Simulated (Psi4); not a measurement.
# SnH2O2 (SMILES [OH][Sn][OH]): TPSS/def2-SVP (core potential, sweep point 2)

What is the vertical singlet–triplet gap of SnH2O2 at TPSS/def2-SVP (core potential, sweep point 2)? The job is set up through a Python script.

The calculation is run with Psi4 1.11.

**1. The molecule**

The species is SnH2O2 (5 atoms), meant as a singlet with charge 0. As SMILES, `[OH][Sn][OH]`. The shape is that of a PBE0-D4/def2-TZVP optimisation. This is one conformer, not always the lowest.

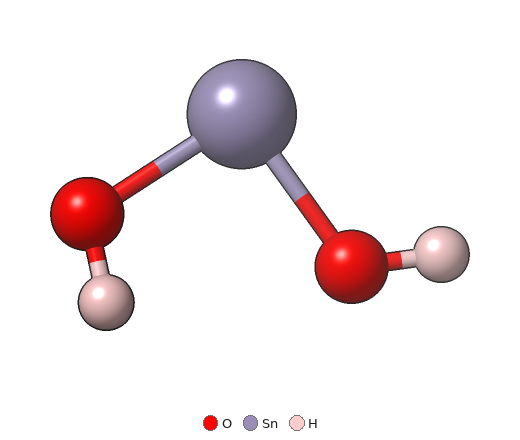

The structure, seen from a chosen angle (oxygen red, tin purple, hydrogen pink).

**2. The energy at TPSS/def2-SVP (core potential, sweep point 2)**

Input file run.py:

```python
import psi4

psi4.set_memory('1600 MB')
psi4.set_num_threads(1)
psi4.core.set_output_file('output.dat', False)

m = psi4.geometry("""
O     -1.86005742     0.33599330    -1.15991390
Sn    -0.29045091    -1.78371249     1.51348165
O      2.95137426     0.00548021     1.20205479
H     -3.59274731    -0.01058247    -1.57111830
H      2.88598974     1.31354863    -0.06292788
units bohr
symmetry c1
""")

psi4.set_options({
    'puream': True,
    'scf_type': 'pk',
    'dft_radial_points': 99,
    'dft_spherical_points': 590,
})

result, w = psi4.energy("tpss/def2-SVP", molecule=m, return_wfn=True)
print(f'total energy {result:.8f} hartree = {result * 27.211386:.5f} eV')
```

Run with:

```bash
python run.py
```

output.dat:

```text
[...]
    !!!  WARNING: ECP capability is in beta. Please check occupations closely.  !!!
[...]
  Running in c1 symmetry.
[...]
  Nuclear repulsion =  127.037901338857409
[...]
  Multiplicity = 1
[...]
  Nalpha       = 20
  Nbeta        = 20
[...]
    Number of basis functions: 64
[...]
   @RKS iter   1:  -365.30148568313410   -1.16572e+00   1.73382e-02 DIIS/ADIIS
[...]
   @RKS iter  10:  -365.79820435586976   -1.12748e-08   2.96267e-07 DIIS
[...]
    Orbital Energies [Eh]
    ---------------------
    Doubly Occupied:
       1A    -18.874183     2A    -18.870009     3A     -4.920072
       4A     -3.297020     5A     -3.291316     6A     -3.287487
       7A     -0.955455     8A     -0.949192     9A     -0.937957
      10A     -0.934693    11A     -0.930851    12A     -0.871834
      13A     -0.843865    14A     -0.461289    15A     -0.408643
      16A     -0.325571    17A     -0.269473    18A     -0.269317
      19A     -0.240556    20A     -0.224743
[...]
  @RKS Final Energy:  -365.79820435586976
   => Energetics <=
    Nuclear Repulsion Energy =            127.0379013388574094
    One-Electron Energy =                -838.8204411186710558
    Two-Electron Energy =                 381.9420833477275892
    DFT Exchange-Correlation Energy =     -35.9577479237837068
    Empirical Dispersion Energy =           0.0000000000000000
    VV10 Nonlocal Energy =                  0.0000000000000000
    Total Energy =                       -365.7982043558697569
[...]
 Multipole Moments:
 ------------------------------------------------------------------------------------
     Multipole            Electronic (a.u.)      Nuclear  (a.u.)        Total (a.u.)
 ------------------------------------------------------------------------------------
 L = 1.  Multiply by 2.5417464519 to convert [e a0] to [Debye]
 Dipole X            :         -7.1477247            6.3334203           -0.8143044
 Dipole Y            :        -18.9040943           18.6165279           -0.2875665
 Dipole Z            :         14.8356253          -14.9107793           -0.0751540
 Magnitude           :                                                    0.8668531
[...]
```

Standard output:

```text
total energy -365.79820436 hartree = -9953.87614 eV
```

Wall time 21 s (1 thread of Intel Xeon Platinum 8124M at 3.00GHz (Skylake/Cascade Lake), shared host); peak memory 0.79 GiB.

**3. The triplet**

Input file calc.py:

```python
import psi4

psi4.set_memory(1600000000)
psi4.set_num_threads(1)
psi4.core.set_output_file('output.dat', False)

m = psi4.geometry("""
0 3
O     -1.86005742     0.33599330    -1.15991390
Sn    -0.29045091    -1.78371249     1.51348165
O      2.95137426     0.00548021     1.20205479
H     -3.59274731    -0.01058247    -1.57111830
H      2.88598974     1.31354863    -0.06292788
units bohr
symmetry c1
""")

psi4.set_options({
    'reference': 'uks',
    'puream': True,
    'scf_type': 'pk',
    'dft_radial_points': 99,
    'dft_spherical_points': 590,
    'maxiter': 100,
})

e_tot = psi4.energy('tpss/def2-SVP')
print(f'tpss/def2-SVP energy: {e_tot:.10f} Eh')
```

Run with:

```bash
python calc.py
```

output.dat:

```text
[...]
    !!!  WARNING: ECP capability is in beta. Please check occupations closely.  !!!
[...]
  Running in c1 symmetry.
[...]
  Nuclear repulsion =  127.037901338857409
[...]
  Multiplicity = 3
[...]
  Nalpha       = 21
  Nbeta        = 19
[...]
    Number of basis functions: 64
[...]
   @UKS iter   1:  -365.25654854472708   -1.12079e+00   1.59581e-02 ADIIS/DIIS
[...]
   @UKS iter  12:  -365.67750723811696   -4.23142e-09   2.71502e-07 DIIS
[...]
   @S^2 Observed:                2.003017796E+00
[...]
    Orbital Energies [Eh]
    ---------------------
    Alpha Occupied:
       1A    -18.909208     2A    -18.886732     3A     -4.933428
       4A     -3.308152     5A     -3.306536     6A     -3.301468
       7A     -0.978907     8A     -0.959806     9A     -0.953285
      10A     -0.947724    11A     -0.946409    12A     -0.896807
      13A     -0.867347    14A     -0.483172    15A     -0.428992
      16A     -0.358829    17A     -0.298020    18A     -0.289382
      19A     -0.267772    20A     -0.258250    21A     -0.112338
    Alpha Virtual:
      22A     -0.043526    23A     -0.003851    24A      0.068388
      25A      0.097849    26A      0.151280    27A      0.213018
[...]
  @UKS Final Energy:  -365.67750723811696
   => Energetics <=
    Nuclear Repulsion Energy =            127.0379013388574094
    One-Electron Energy =                -838.1124840358957044
    Two-Electron Energy =                 381.3374770116040509
    DFT Exchange-Correlation Energy =     -35.9404015526827010
    Empirical Dispersion Energy =           0.0000000000000000
    VV10 Nonlocal Energy =                  0.0000000000000000
    Total Energy =                       -365.6775072381169593
  UHF NO Occupations:
  HONO-2 :   19  A 1.9992304
  HONO-1 :   20  A 1.0000000
[...]
 Multipole Moments:
 ------------------------------------------------------------------------------------
     Multipole            Electronic (a.u.)      Nuclear  (a.u.)        Total (a.u.)
 ------------------------------------------------------------------------------------
 L = 1.  Multiply by 2.5417464519 to convert [e a0] to [Debye]
 Dipole X            :         -7.1810605            6.3334203           -0.8476401
 Dipole Y            :        -18.8802492           18.6165279           -0.2637213
 Dipole Z            :         14.7988546          -14.9107793           -0.1119246
 Magnitude           :                                                    0.8947457
[...]
```

Standard output:

```text
tpss/def2-SVP energy: -365.6775072381 Eh
```

Wall time 38 s (1 thread of Intel Xeon Platinum 8124M at 3.00GHz (Skylake/Cascade Lake), shared host); peak memory 0.79 GiB.

**4. Summary of results**

Level: TPSS/def2-SVP (core potential, sweep point 2).

| quantity | value |
| --- | --- |
| singlet: total energy | -365.79820 Eh |
| singlet: dipole moment | 2.20 D |
| singlet: HOMO energy | -6.12 eV |
| singlet: LUMO energy | -2.31 eV |
| singlet: HOMO–LUMO gap | 3.80 eV |
| triplet: total energy | -365.67751 Eh |
| triplet: dipole moment | 2.27 D |
| triplet: HOMO energy (highest over α and β) | -3.06 eV |
| triplet: ⟨S²⟩ | 2.003 |
| vertical energy of the triplet above the singlet | 3.284 eV |

What this shows: At this shape the triplet lies 3.28 eV (317 kJ/mol) above the singlet.
